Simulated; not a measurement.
# C2H4OSi: molecular dynamics, part 2 of 2

The plan is to follow the molecule's vibrations and see whether its bonds hold. The start is relaxed first. Runs: 150 steps of 0.5 fs at constant energy, with velocities drawn for 300 K; 150 steps of 0.25 fs under a Langevin thermostat at 500 K. SMILES of the start: O[SiH]1C=C1.

RKS PBE/def2-SVP. Earlier steps stand in the parts before.

## (9) What the atoms did

The trajectory, every 6 steps (energies from step 0):

| time (fs) | T (K) | potential energy change (meV/atom) |
| --- | --- | --- |
| 0.0 | 438 | 0.0 |
| 1.5 | 360 | 6.3 |
| 3.0 | 321 | 6.7 |
| 4.5 | 268 | 8.9 |
| 6.0 | 250 | 15.7 |
| 7.5 | 318 | 13.1 |
| 9.0 | 446 | 7.4 |
| 10.5 | 365 | 13.7 |
| 12.0 | 442 | 17.0 |
| 13.5 | 411 | 17.2 |
| 15.0 | 470 | 28.5 |
| 16.5 | 408 | 34.0 |
| 18.0 | 628 | 29.7 |
| 19.5 | 491 | 38.4 |
| 21.0 | 323 | 53.4 |
| 22.5 | 323 | 51.8 |
| 24.0 | 325 | 53.7 |
| 25.5 | 266 | 56.2 |
| 27.0 | 205 | 51.9 |
| 28.5 | 273 | 46.6 |
| 30.0 | 395 | 39.5 |
| 31.5 | 417 | 39.6 |
| 33.0 | 254 | 40.2 |
| 34.5 | 443 | 32.8 |
| 36.0 | 466 | 30.9 |
| 37.5 | 429 | 30.3 |

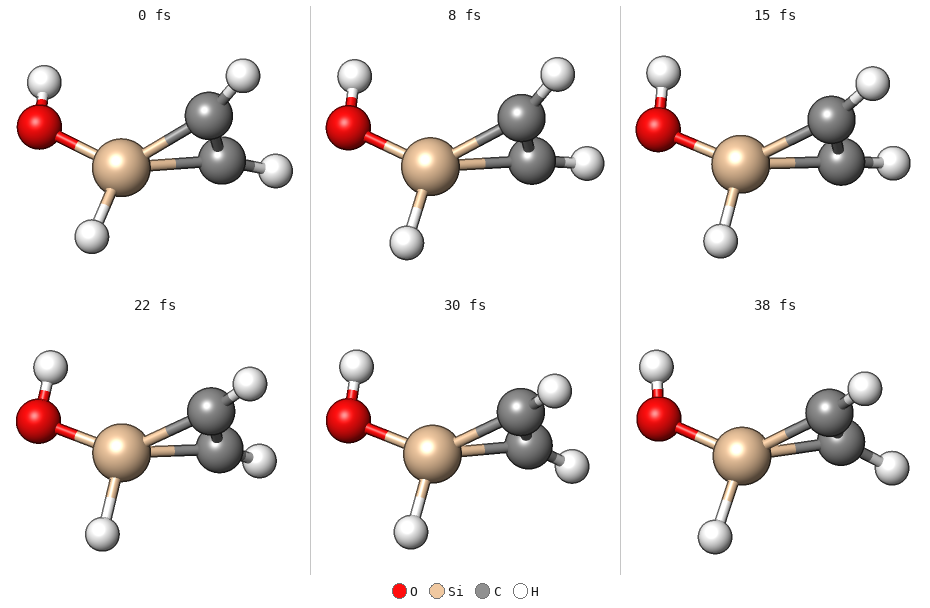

The system at six times, viewed from a chosen angle. Sticks join atoms within a bonding distance in each frame.

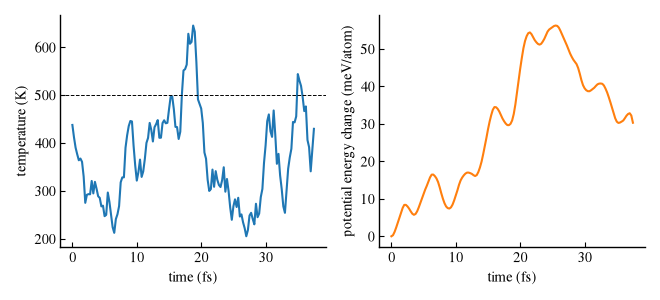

Traces against time; each panel has its own scale. The dashed line is the set temperature.

## (10) Frames from the trajectory

Positions (Å) and forces (eV/Å):

```xyz
8
time_fs=4.8 T=269 dE=0.0812
O    -0.416    1.739   -1.061   -0.557   -0.583   -0.339
Si    0.245    0.720    0.110    0.371   -0.303    0.780
C     0.623   -1.079   -0.040    0.794    0.744   -1.351
C    -0.393   -0.881    0.808   -0.205    0.583    0.164
H    -1.007    1.313   -1.736    0.575    0.330    0.641
H     1.021    1.666    1.044   -0.373   -0.422   -0.632
H     1.100   -1.941   -0.536    0.132   -0.130    0.266
H    -0.945   -1.640    1.351   -0.735   -0.219    0.472
8
time_fs=9.5 T=394 dE=0.0676
O    -0.446    1.740   -1.036    0.458    0.216    0.647
Si    0.246    0.713    0.091    0.029   -1.068    0.838
C     0.674   -1.078   -0.026   -0.513    0.545   -0.204
C    -0.389   -0.882    0.813    0.255   -0.297   -0.569
H    -0.950    1.324   -1.736   -0.468   -0.377   -0.647
H     0.970    1.579    1.053    0.086    0.294   -0.182
H     1.118   -2.003   -0.435    0.235    0.112    0.057
H    -0.981   -1.696    1.296   -0.082    0.575    0.060
8
time_fs=14.0 T=441 dE=0.1593
O    -0.458    1.744   -1.023   -0.408   -0.668   -1.028
Si    0.232    0.688    0.070    0.331   -0.860    1.158
C     0.738   -1.086   -0.015   -1.977    0.913    1.047
C    -0.377   -0.878    0.817    0.625   -1.165   -1.350
H    -0.866    1.282   -1.804    0.286    0.519    0.662
H     0.929    1.534    1.059    0.184    0.483   -0.093
H     1.222   -2.012   -0.341    0.304   -0.146   -0.166
H    -1.059   -1.665    1.288    0.654    0.925   -0.229
8
time_fs=18.8 T=645 dE=0.2474
O    -0.438    1.746   -1.014   -0.247   -0.203   -0.732
Si    0.219    0.664    0.047    1.542    0.458    2.387
C     0.797   -1.082   -0.009   -1.403    0.044    0.839
C    -0.335   -0.875    0.789    0.336   -0.818   -1.434
H    -0.805    1.237   -1.758   -0.293    0.254   -0.419
H     0.886    1.542    1.116   -0.166   -0.056   -0.747
H     1.379   -2.002   -0.263   -0.181    0.421   -0.017
H    -1.093   -1.511    1.289    0.413   -0.102    0.123
8
time_fs=23.5 T=349 dE=0.4157
O    -0.434    1.747   -1.001   -0.816   -1.056   -2.054
Si    0.212    0.652    0.045    1.890    1.209    2.001
C     0.834   -1.074   -0.005   -0.961    0.786    0.404
C    -0.298   -0.875    0.740   -1.069   -1.073   -0.224
H    -0.756    1.152   -1.747    0.044    1.201    0.415
H     0.826    1.525    1.111    0.075    0.161   -0.375
H     1.502   -1.904   -0.193    0.378   -0.643   -0.239
H    -1.089   -1.377    1.326    0.459   -0.585    0.072
8
time_fs=28.0 T=241 dE=0.3831
O    -0.429    1.749   -1.010    0.205   -0.205    0.069
Si    0.228    0.651    0.064    1.054    1.988    0.483
C     0.838   -1.061    0.000    0.587   -0.178   -0.149
C    -0.311   -0.872    0.697   -1.855   -1.996    1.182
H    -0.724    1.203   -1.741   -0.617   -0.084   -1.183
H     0.774    1.537    1.094    0.395    0.500    0.238
H     1.632   -1.838   -0.158   -0.659    0.150    0.040
H    -1.055   -1.381    1.389    0.889   -0.175   -0.681
8
time_fs=32.8 T=268 dE=0.3255
O    -0.410    1.747   -1.001   -0.836   -1.060   -2.128
Si    0.237    0.664    0.088    0.405    0.504    0.255
C     0.864   -1.057    0.013   -1.468    1.109    0.437
C    -0.344   -0.912    0.689    1.616   -0.019   -0.648
H    -0.781    1.278   -1.829    0.583    0.984    1.424
H     0.794    1.581    1.094    0.281    0.342    0.215
H     1.700   -1.737   -0.146    0.032   -0.709    0.046
H    -0.918   -1.389    1.461   -0.614   -1.150    0.398
8
time_fs=37.5 T=429 dE=0.2424
O    -0.391    1.737   -1.014    0.680    0.726    1.393
Si    0.229    0.688    0.121    0.288    0.708    0.711
C     0.842   -1.025    0.027    0.281   -0.435   -0.334
C    -0.358   -0.937    0.677   -0.206   -0.406    1.775
H    -0.749    1.410   -1.815   -0.801   -0.794   -1.731
H     0.801    1.678    1.139   -0.152   -0.427   -0.451
H     1.651   -1.792   -0.164   -0.696    0.351    0.248
H    -0.920   -1.513    1.517    0.606    0.278   -1.610
```

Reading of run 2. Against a set 500 K the second half averages 359 K with a spread of 100 K; 44 meV/atom has gone into potential energy, and a thermostat that acts over some 20 fs has not made it up in 38 fs. No bond forms or breaks.

## (11) Summary of results

What follows sums up all 2 parts.

```
                                 quantity                                    value
                  relaxation of the start                  6 moves, 1.253 eV lower
                            run 1: length                      150 steps of 0.5 fs
  run 1: temperature, first and last step                            300 and 205 K
          run 1: temperature, second half             mean 167 K, from 68 to 248 K
     run 1: potential energy, second half  +13 meV/atom from this run's first step
run 1: largest change of the total energy                            0.13 meV/atom
            run 1: bonds formed or broken                                        0
                            run 2: length                     150 steps of 0.25 fs
  run 2: temperature, first and last step                            438 and 429 K
          run 2: temperature, second half            mean 359 K, from 205 to 645 K
     run 2: potential energy, second half  +44 meV/atom from this run's first step
            run 2: bonds formed or broken                                        0
```

**Reading.** Mean temperatures of the second halves: 167 K, 359 K. No bond formed or broke in any run. 38 fs on 8 atoms is far too short and small for converged averages. The nuclei move classically, without zero-point motion, which matters most for hydrogen.

Wall-clock times with 8 atoms in the input: PBE/def2-SVP relaxation, 19 s; PBE/def2-SVP dynamics (2 runs), 5.2 to 5.3 min each. They ran on one thread of Arm Neoverse V1. Launch command: `dft run input.yaml --threads 1 --pin off --max-ram 2048MiB --backend cpu --events-out ev --progress --plain --runs-dir out`. The times give a sense of scale, and aren't a controlled comparison. The hosts were shared with other jobs. The program was a development build.
